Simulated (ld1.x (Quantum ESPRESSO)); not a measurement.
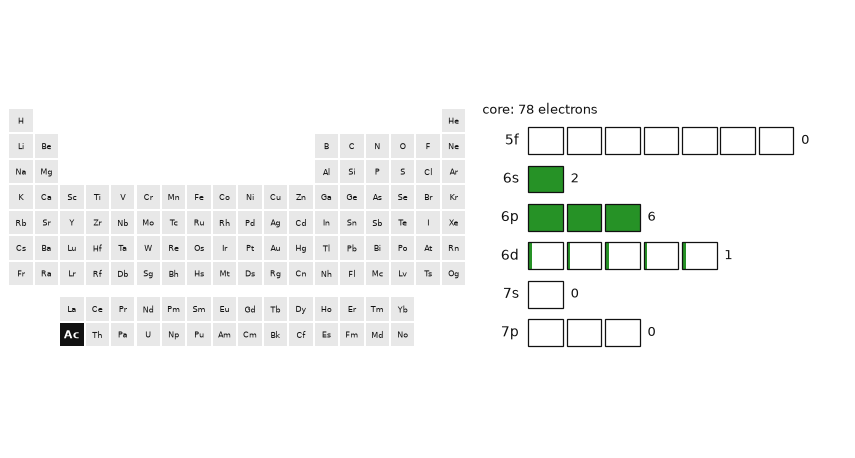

Left, the place of actinium in the periodic table; right, the valence shells of the reference configuration: a box for each of the 2l + 1 orbitals, shaded by the share of the shell that is filled, with the electron count at the right.

# Run report: Ac, pseudopotential generation (part 1 of 2)

System: actinium (Ac, Z = 89), core [Xe] 4f14 5d10, reference valence 5f0 6s2 6p6 6d1 7s0 7p0 (an ion of charge +2), valence charge 11.
Method: RRKJ potential, PW91, scalar-relativistic, made with ld1.x (Quantum ESPRESSO) 7.5.

## The program's output
```
     Program LD1 v.7.5
     --------------------------- All-electron run ----------------------------

     Ac
     scalar relativistic calculation

     atomic number is 89.00
     dft =PW91   lsd =0 sic =0 latt =0  beta=0.20 tr2=1.0E-14
     Exchange-correlation= PW91
                           (   1   4   2   2   0   0   0)
     mesh =1289 r(mesh) = 100.62127 a.u. xmin = -7.00 dx = 0.01250
     1 Ry =  13.60569312 eV, c = 137.03599908

     n l     nl                  e(Ry)          e(Ha)          e(eV)
     1 0     1S 1( 2.00)     -7875.0255     -3937.5127   -107145.1802
     2 0     2S 1( 2.00)     -1454.5443      -727.2722    -19790.0834
     2 1     2P 1( 6.00)     -1221.0050      -610.5025    -16612.6189
     3 0     3S 1( 2.00)      -363.4134      -181.7067     -4944.4914
     3 1     3P 1( 6.00)      -298.0462      -149.0231     -4055.1255
     4 0     4S 1( 2.00)       -90.9955       -45.4977     -1238.0568
     4 1     4P 1( 6.00)       -69.6263       -34.8131      -947.3138
     3 2     3D 1(10.00)      -238.5861      -119.2930     -3246.1287
     5 0     5S 1( 2.00)       -20.2496       -10.1248      -275.5102
     5 1     5P 1( 6.00)       -13.8038        -6.9019      -187.8103
     4 2     4D 1(10.00)       -47.1861       -23.5930      -641.9996
     6 0     6S 1( 2.00)        -3.9077        -1.9538       -53.1669
     5 2     5D 1(10.00)        -6.8185        -3.4092       -92.7704
     4 3     4F 1(14.00)       -23.0439       -11.5219      -313.5280
     6 1     6P 1( 6.00)        -2.3924        -1.1962       -32.5509
     5 3     5F 1( 0.00)        -0.8962        -0.4481       -12.1929
     6 2     6D 1( 1.00)        -0.9850        -0.4925       -13.4021
     7 0     7S 1( 0.00)        -1.0269        -0.5135       -13.9719
     7 1     7P 1( 0.00)        -0.7170        -0.3585        -9.7553

     final scf error:  1.1E-15 reached in  40 iterations

     Etot =  -51410.769221 Ry,  -25705.384611 Ha, -699479.149244 eV

     Ekin =   59738.538937 Ry,   29869.269469 Ha,  812784.228394 eV
     Encl = -129446.911481 Ry,  -64723.455741 Ha,-1761214.953334 eV
     Eh   =   19190.860383 Ry,    9595.430191 Ha,  261104.957133 eV
     Exc  =    -893.257060 Ry,    -446.628530 Ha,  -12153.381437 eV

     normalization and overlap integrals

     s(1S/1S) =  1.000000  <r> =   0.0143  <r2> =    0.0003  r(max) =   0.0086
     s(2S/2S) =  1.000000  <r> =   0.0602  <r2> =    0.0043  r(max) =   0.0510
     s(2P/2P) =  1.000000  <r> =   0.0556  <r2> =    0.0038  r(max) =   0.0428
     s(3S/3S) =  1.000000  <r> =   0.1552  <r2> =    0.0276  r(max) =   0.1439
     s(3P/3P) =  1.000000  <r> =   0.1588  <r2> =    0.0293  r(max) =   0.1457
     s(4S/4S) =  1.000000  <r> =   0.3376  <r2> =    0.1286  r(max) =   0.3203
     s(4P/4P) =  1.000000  <r> =   0.3625  <r2> =    0.1492  r(max) =   0.3409
     s(3D/3D) =  1.000000  <r> =   0.1442  <r2> =    0.0243  r(max) =   0.1193
     s(5S/5S) =  1.000000  <r> =   0.7138  <r2> =    0.5693  r(max) =   0.6696
     s(5P/5P) =  1.000000  <r> =   0.8045  <r2> =    0.7263  r(max) =   0.7493
     s(4D/4D) =  1.000000  <r> =   0.3773  <r2> =    0.1639  r(max) =   0.3452
     s(6S/6S) =  1.000000  <r> =   1.5960  <r2> =    2.8431  r(max) =   1.4533
     s(5D/5D) =  1.000000  <r> =   0.9604  <r2> =    1.0488  r(max) =   0.8597
     s(4F/4F) =  1.000000  <r> =   0.3787  <r2> =    0.1688  r(max) =   0.3009
     s(6P/6P) =  1.000000  <r> =   1.9530  <r2> =    4.2779  r(max) =   1.7531
     s(5F/5F) =  1.000000  <r> =   1.8088  <r2> =    4.1038  r(max) =   1.2509
     s(6D/6D) =  1.000000  <r> =   2.9598  <r2> =   10.0050  r(max) =   2.4877
     s(7S/7S) =  1.000000  <r> =   3.7738  <r2> =   15.8540  r(max) =   3.4431
     s(7P/7P) =  1.000000  <r> =   4.7594  <r2> =   25.0827  r(max) =   4.4210

     ------------------------ End of All-electron run ------------------------

     --------------------- Generating NC pseudopotential ---------------------

      Generating local pot.: lloc=0, matching radius rcloc =   2.4500

      Computing core charge for nlcc:

       r > 1.32 : true rho core
       r < 1.32 : rho core = a sin(br)/r    a=  12.47  b=   2.06

      Integrated core pseudo-charge :  10.13

      Wfc   6P  rcut= 2.426  Estimated cut-off energy=       30.72 Ry
      This function has    0 nodes for 0 < r <    2.426

      Wfc   6D  rcut= 3.805  Estimated cut-off energy=       16.33 Ry
      This function has    0 nodes for 0 < r <    3.805

      Wfc   5F  rcut= 1.586  Estimated cut-off energy=      116.54 Ry
      This function has    0 nodes for 0 < r <    1.586

     ------------------- End of pseudopotential generation -------------------

     --------------------------- All-electron run ----------------------------

     Ac
     scalar relativistic calculation

     atomic number is 89.00
     dft =PW91   lsd =0 sic =0 latt =0  beta=0.20 tr2=1.0E-14
     Exchange-correlation= PW91
                           (   1   4   2   2   0   0   0)
     mesh =1289 r(mesh) = 100.62127 a.u. xmin = -7.00 dx = 0.01250
     1 Ry =  13.60569312 eV, c = 137.03599908

     n l     nl                  e(Ry)          e(Ha)          e(eV)
     1 0     1S 1( 2.00)     -7875.0255     -3937.5127   -107145.1802
     2 0     2S 1( 2.00)     -1454.5443      -727.2722    -19790.0834
     2 1     2P 1( 6.00)     -1221.0050      -610.5025    -16612.6189
     3 0     3S 1( 2.00)      -363.4134      -181.7067     -4944.4914
     3 1     3P 1( 6.00)      -298.0462      -149.0231     -4055.1255
     4 0     4S 1( 2.00)       -90.9955       -45.4977     -1238.0568
     4 1     4P 1( 6.00)       -69.6263       -34.8131      -947.3138
     3 2     3D 1(10.00)      -238.5861      -119.2930     -3246.1287
     5 0     5S 1( 2.00)       -20.2496       -10.1248      -275.5102
     5 1     5P 1( 6.00)       -13.8038        -6.9019      -187.8103
     4 2     4D 1(10.00)       -47.1861       -23.5930      -641.9996
     6 0     6S 1( 2.00)        -3.9077        -1.9538       -53.1669
     5 2     5D 1(10.00)        -6.8185        -3.4092       -92.7704
     4 3     4F 1(14.00)       -23.0439       -11.5219      -313.5280
     6 1     6P 1( 6.00)        -2.3924        -1.1962       -32.5509
     5 3     5F 1( 0.00)        -0.8962        -0.4481       -12.1929
     6 2     6D 1( 1.00)        -0.9850        -0.4925       -13.4021
     7 0     7S 1( 0.00)        -1.0269        -0.5135       -13.9719
     7 1     7P 1( 0.00)        -0.7170        -0.3585        -9.7553

     final scf error:  1.1E-15 reached in  40 iterations

     Etot =  -51410.769221 Ry,  -25705.384611 Ha, -699479.149244 eV

     Ekin =   59738.538937 Ry,   29869.269469 Ha,  812784.228394 eV
     Encl = -129446.911481 Ry,  -64723.455741 Ha,-1761214.953334 eV
     Eh   =   19190.860383 Ry,    9595.430191 Ha,  261104.957133 eV
     Exc  =    -893.257060 Ry,    -446.628530 Ha,  -12153.381437 eV

     normalization and overlap integrals

     s(1S/1S) =  1.000000  <r> =   0.0143  <r2> =    0.0003  r(max) =   0.0086
     s(2S/2S) =  1.000000  <r> =   0.0602  <r2> =    0.0043  r(max) =   0.0510
     s(2P/2P) =  1.000000  <r> =   0.0556  <r2> =    0.0038  r(max) =   0.0428
     s(3S/3S) =  1.000000  <r> =   0.1552  <r2> =    0.0276  r(max) =   0.1439
     s(3P/3P) =  1.000000  <r> =   0.1588  <r2> =    0.0293  r(max) =   0.1457
     s(4S/4S) =  1.000000  <r> =   0.3376  <r2> =    0.1286  r(max) =   0.3203
     s(4P/4P) =  1.000000  <r> =   0.3625  <r2> =    0.1492  r(max) =   0.3409
     s(3D/3D) =  1.000000  <r> =   0.1442  <r2> =    0.0243  r(max) =   0.1193
     s(5S/5S) =  1.000000  <r> =   0.7138  <r2> =    0.5693  r(max) =   0.6696
     s(5P/5P) =  1.000000  <r> =   0.8045  <r2> =    0.7263  r(max) =   0.7493
     s(4D/4D) =  1.000000  <r> =   0.3773  <r2> =    0.1639  r(max) =   0.3452
     s(6S/6S) =  1.000000  <r> =   1.5960  <r2> =    2.8431  r(max) =   1.4533
     s(5D/5D) =  1.000000  <r> =   0.9604  <r2> =    1.0488  r(max) =   0.8597
     s(4F/4F) =  1.000000  <r> =   0.3787  <r2> =    0.1688  r(max) =   0.3009
     s(6P/6P) =  1.000000  <r> =   1.9530  <r2> =    4.2779  r(max) =   1.7531
     s(5F/5F) =  1.000000  <r> =   1.8088  <r2> =    4.1038  r(max) =   1.2509
     s(6D/6D) =  1.000000  <r> =   2.9598  <r2> =   10.0050  r(max) =   2.4877
     s(7S/7S) =  1.000000  <r> =   3.7738  <r2> =   15.8540  r(max) =   3.4431
     s(7P/7P) =  1.000000  <r> =   4.7594  <r2> =   25.0827  r(max) =   4.4210

     ------------------------ End of All-electron run ------------------------

     Computing logarithmic derivative in   4.07607
     Message from routine compute phi:
     negative determinant

      ld=  -0.676721 f2ae  0.973395 faenor  0.650566
     Computing logarithmic derivative in   4.07607
     Computing the partial wave expansion
       no projector for channel:   0
     R is outside the sphere for l=    1 j= 0.00
     R is outside the sphere for l=    2 j= 0.00
     R is outside the sphere for l=    3 j= 0.00

     ---------------------- Testing the pseudopotential ----------------------

     Ac
     scalar relativistic calculation

     atomic number is 89.00   valence charge is 11.00
     dft =PW91   lsd =0 sic =0 latt =0  beta=0.20 tr2=1.0E-14
     mesh =1289 r(mesh) = 100.62127 xmin = -7.00 dx = 0.01250

     n l     nl             e AE (Ry)        e PS (Ry)    De AE-PS (Ry)
     4 3     5F   1( 0.00)       -0.89616       -0.89616       -0.00000
     1 0     6S   1( 2.00)       -3.90769       -3.90769       -0.00000
     2 1     6P   1( 6.00)       -2.39244       -2.39245        0.00000
     3 2     6D   1( 1.00)       -0.98504       -0.98504        0.00000
     2 0     7S   1( 0.00)       -1.02691       -0.49926       -0.52765  !
     3 1     7P   1( 0.00)       -0.71700       -0.72604        0.00904  !

     eps = 1.8E-15  iter =  3

     Etot =  -51410.769221 Ry,  -25705.384611 Ha, -699479.149244 eV
     Etotps =   -74.069368 Ry,     -37.034684 Ha,   -1007.765090 eV

     Ekin =      12.401638 Ry,       6.200819 Ha,     168.732884 eV
     Encl =    -101.195740 Ry,     -50.597870 Ha,   -1376.838190 eV
     Ehrt =      36.782588 Ry,      18.391294 Ha,     500.452605 eV
     Ecxc =     -24.835940 Ry,     -12.417970 Ha,    -337.910177 eV
     (Ecc =     -15.629094 Ry,      -7.814547 Ha,    -212.644653 eV)
     Epseu=       2.778086 Ry,       1.389043 Ha,      37.797789 eV

     ---------------------- End of pseudopotential test ----------------------
```

## Output of the test run (extracts)
```
     ---------------------- Testing the pseudopotential ----------------------

     Ac
     scalar relativistic calculation

     atomic number is 89.00   valence charge is 11.00
     dft =PW91   lsd =0 sic =0 latt =0  beta=0.20 tr2=1.0E-14
     mesh =1289 r(mesh) = 100.62127 xmin = -7.00 dx = 0.01250

     n l     nl             e AE (Ry)        e PS (Ry)    De AE-PS (Ry)
     4 3     5F   1( 0.00)       -0.89616       -0.89616       -0.00000
     1 0     6S   1( 2.00)       -3.90769       -3.90769       -0.00000
     2 1     6P   1( 6.00)       -2.39244       -2.39245        0.00000
     3 2     6D   1( 1.00)       -0.98504       -0.98504        0.00000
     2 0     7S   1( 0.00)       -1.02691       -0.49926       -0.52765  !
     3 1     7P   1( 0.00)       -0.71700       -0.72604        0.00904  !

     eps = 7.9E-15  iter = 95

     Etot =  -51410.769221 Ry,  -25705.384611 Ha, -699479.149244 eV
     Etotps =   -74.069368 Ry,     -37.034684 Ha,   -1007.765094 eV

     Ekin =      12.401638 Ry,       6.200819 Ha,     168.732880 eV
     Encl =    -101.195741 Ry,     -50.597870 Ha,   -1376.838191 eV
     Ehrt =      36.782588 Ry,      18.391294 Ha,     500.452606 eV
     Ecxc =     -24.835940 Ry,     -12.417970 Ha,    -337.910178 eV
     (Ecc =     -15.629094 Ry,      -7.814547 Ha,    -212.644653 eV)
     Epseu=       2.778086 Ry,       1.389043 Ha,      37.797789 eV

     ---------------------- End of pseudopotential test ----------------------

     ---------------------- Testing the pseudopotential ----------------------

     Ac
     scalar relativistic calculation

     atomic number is 89.00   valence charge is 11.00
     dft =PW91   lsd =0 sic =0 latt =0  beta=0.20 tr2=1.0E-14
     mesh =1289 r(mesh) = 100.62127 xmin = -7.00 dx = 0.01250

     n l     nl             e AE (Ry)        e PS (Ry)    De AE-PS (Ry)
     4 3     5F   1( 0.00)       -0.00056       -0.00056        0.00000
     1 0     6S   1( 2.00)       -2.98761       -4.57057        1.58296  !
     2 1     6P   1( 6.00)       -1.48162       -3.03337        1.55174  !
     3 2     6D   1( 1.00)       -0.16820       -0.02343       -0.14476  !
     2 0     7S   1( 2.00)       -0.29283       -0.00001       -0.29282  !
     3 1     7P   1( 0.00)       -0.08955       -0.05577       -0.03378  !

     eps = 9.9E-15  iter = 50

     Etot =  -51412.061500 Ry,  -25706.030750 Ha, -699496.731592 eV
     Etotps =   -72.832923 Ry,     -36.416462 Ha,    -990.942402 eV
     dEtot_ae =      -1.292279 Ry
     dEtot_ps =       1.236445 Ry,   Delta E=      -2.528724 Ry

     Ekin =      11.395959 Ry,       5.697980 Ha,     155.049924 eV
     Encl =     -93.631402 Ry,     -46.815701 Ha,   -1273.920128 eV
     Ehrt =      31.172520 Ry,      15.586260 Ha,     424.123735 eV
     Ecxc =     -24.318700 Ry,     -12.159350 Ha,    -330.872771 eV
     (Ecc =     -15.629094 Ry,      -7.814547 Ha,    -212.644653 eV)
     Epseu=       2.548701 Ry,       1.274350 Ha,      34.676838 eV

     ---------------------- End of pseudopotential test ----------------------

     ---------------------- Testing the pseudopotential ----------------------

     Ac
     scalar relativistic calculation

     atomic number is 89.00   valence charge is 11.00
     dft =PW91   lsd =0 sic =0 latt =0  beta=0.20 tr2=1.0E-14
     mesh =1289 r(mesh) = 100.62127 xmin = -7.00 dx = 0.01250

     n l     nl             e AE (Ry)        e PS (Ry)    De AE-PS (Ry)
     4 3     5F   1( 0.00)       -0.41495       -0.53943        0.12448  !
     1 0     6S   1( 2.00)       -3.41358       -3.69155        0.27797  !
     2 1     6P   1( 6.00)       -1.90531       -2.18130        0.27599  !
     3 2     6D   1( 1.00)       -0.55055       -0.78421        0.23366  !
     2 0     7S   1( 1.00)       -0.64045       -0.03252       -0.60793  !
     3 1     7P   1( 0.00)       -0.38038       -0.23937       -0.14101  !

     eps = 3.5E-15  iter =108

     Etot =  -51411.598274 Ry,  -25705.799137 Ha, -699490.429073 eV
     Etotps =   -74.153301 Ry,     -37.076650 Ha,   -1008.907052 eV
     dEtot_ae =      -0.829052 Ry
     dEtot_ps =      -0.083932 Ry,   Delta E=      -0.745120 Ry

     Ekin =      12.803538 Ry,       6.401769 Ha,     174.201015 eV
     Encl =    -103.512979 Ry,     -51.756490 Ha,   -1408.365827 eV
     Ehrt =      38.764868 Ry,      19.382434 Ha,     527.422892 eV
     Ecxc =     -24.967994 Ry,     -12.483997 Ha,    -339.706864 eV
     (Ecc =     -15.629094 Ry,      -7.814547 Ha,    -212.644653 eV)
     Epseu=       2.759266 Ry,       1.379633 Ha,      37.541732 eV

     ---------------------- End of pseudopotential test ----------------------

     ---------------------- Testing the pseudopotential ----------------------

     Ac
     scalar relativistic calculation

     atomic number is 89.00   valence charge is 11.00
     dft =PW91   lsd =0 sic =0 latt =0  beta=0.20 tr2=1.0E-14
     mesh =1289 r(mesh) = 100.62127 xmin = -7.00 dx = 0.01250

     n l     nl             e AE (Ry)        e PS (Ry)    De AE-PS (Ry)
     4 3     5F   1( 0.00)       -1.54468       -1.53884       -0.00585  !
     1 0     6S   1( 2.00)       -4.57668       -4.57057       -0.00611  !
     2 1     6P   1( 6.00)       -3.03623       -3.03337       -0.00286
     3 2     6D   1( 0.00)       -1.54473       -1.54308       -0.00165
     2 0     7S   1( 0.00)       -1.51195       -0.78707       -0.72488  !
     3 1     7P   1( 0.00)       -1.12008       -1.13759        0.01751  !

     eps = 6.0E-15  iter = 23

     Etot =  -51409.508640 Ry,  -25704.754320 Ha, -699461.998154 eV
     Etotps =   -72.809476 Ry,     -36.404738 Ha,    -990.623382 eV
     dEtot_ae =       1.260582 Ry
     dEtot_ps =       1.259893 Ry,   Delta E=       0.000689 Ry

     Ekin =      11.419407 Ry,       5.709703 Ha,     155.368945 eV
     Encl =     -93.631402 Ry,     -46.815701 Ha,   -1273.920128 eV
     Ehrt =      31.172520 Ry,      15.586260 Ha,     424.123735 eV
     Ecxc =     -24.318700 Ry,     -12.159350 Ha,    -330.872771 eV
     (Ecc =     -15.629094 Ry,      -7.814547 Ha,    -212.644653 eV)
     Epseu=       2.548701 Ry,       1.274350 Ha,      34.676838 eV

     ---------------------- End of pseudopotential test ----------------------

     ---------------------- Testing the pseudopotential ----------------------

     Ac
     scalar relativistic calculation

     atomic number is 89.00   valence charge is 11.00
     dft =PW91   lsd =0 sic =0 latt =0  beta=0.20 tr2=1.0E-14
     mesh =1289 r(mesh) = 100.62127 xmin = -7.00 dx = 0.01250

     n l     nl             e AE (Ry)        e PS (Ry)    De AE-PS (Ry)
     4 3     5F   1( 0.00)       -0.71279       -0.71279        0.00000
     1 0     6S   1( 1.00)       -3.73224       -4.82394        1.09170  !
     2 1     6P   1( 6.00)       -2.16555       -3.21966        1.05411  !
     3 2     6D   1( 1.00)       -0.69511       -1.64987        0.95477  !
     2 0     7S   1( 2.00)       -0.73225       -0.01703       -0.71522  !
     3 1     7P   1( 0.00)       -0.43231       -0.37846       -0.05385  !

     eps = 8.8E-15  iter = 41

     Etot =  -51408.713074 Ry,  -25704.356537 Ha, -699451.173937 eV
     Etotps =   -69.743012 Ry,     -34.871506 Ha,    -948.902021 eV
     dEtot_ae =       2.056147 Ry
     dEtot_ps =       4.326356 Ry,   Delta E=      -2.270209 Ry

     Ekin =      12.433191 Ry,       6.216595 Ha,     169.162175 eV
     Encl =     -91.111746 Ry,     -45.555873 Ha,   -1239.638463 eV
     Ehrt =      29.591513 Ry,      14.795756 Ha,     402.613038 eV
     Ecxc =     -23.754599 Ry,     -11.877300 Ha,    -323.197785 eV
     (Ecc =     -15.629094 Ry,      -7.814547 Ha,    -212.644653 eV)
     Epseu=       3.098630 Ry,       1.549315 Ha,      42.159013 eV

     ---------------------- End of pseudopotential test ----------------------

     ---------------------- Testing the pseudopotential ----------------------

     Ac
     scalar relativistic calculation

     atomic number is 89.00   valence charge is 11.00
     dft =PW91   lsd =0 sic =0 latt =0  beta=0.20 tr2=1.0E-14
     mesh =1289 r(mesh) = 100.62127 xmin = -7.00 dx = 0.01250

     n l     nl             e AE (Ry)        e PS (Ry)    De AE-PS (Ry)
     4 3     5F   1( 1.00)       -0.28093       -0.73153        0.45060  !
     1 0     6S   1( 2.00)       -3.25631       -3.71887        0.46257  !
     2 1     6P   1( 6.00)       -1.78492       -2.25450        0.46958  !
     3 2     6D   1( 0.00)       -0.49514       -0.49514        0.00000
     2 0     7S   1( 1.00)       -0.60577       -0.02822       -0.57755  !
     3 1     7P   1( 0.00)       -0.36298       -0.31088       -0.05210  !

     eps = 2.4E-15  iter = 78

     Etot =  -51411.422262 Ry,  -25705.711131 Ha, -699488.034317 eV
     Etotps =   -73.957414 Ry,     -36.978707 Ha,   -1006.241879 eV
     dEtot_ae =      -0.653041 Ry
     dEtot_ps =       0.111954 Ry,   Delta E=      -0.764995 Ry

     Ekin =      17.334467 Ry,       8.667234 Ha,     235.847441 eV
     Encl =    -103.058589 Ry,     -51.529294 Ha,   -1402.183533 eV
     Ehrt =      38.121673 Ry,      19.060836 Ha,     518.671780 eV
     Ecxc =     -25.256794 Ry,     -12.628397 Ha,    -343.636184 eV
     (Ecc =     -15.629094 Ry,      -7.814547 Ha,    -212.644653 eV)
     Epseu=      -1.098171 Ry,      -0.549086 Ha,     -14.941384 eV

     ---------------------- End of pseudopotential test ----------------------
```

(Continued in part 2.) Outcome of the run: generated.

Cost: the run behind this took 4.9 s (wall time) on one thread (processor not recorded).
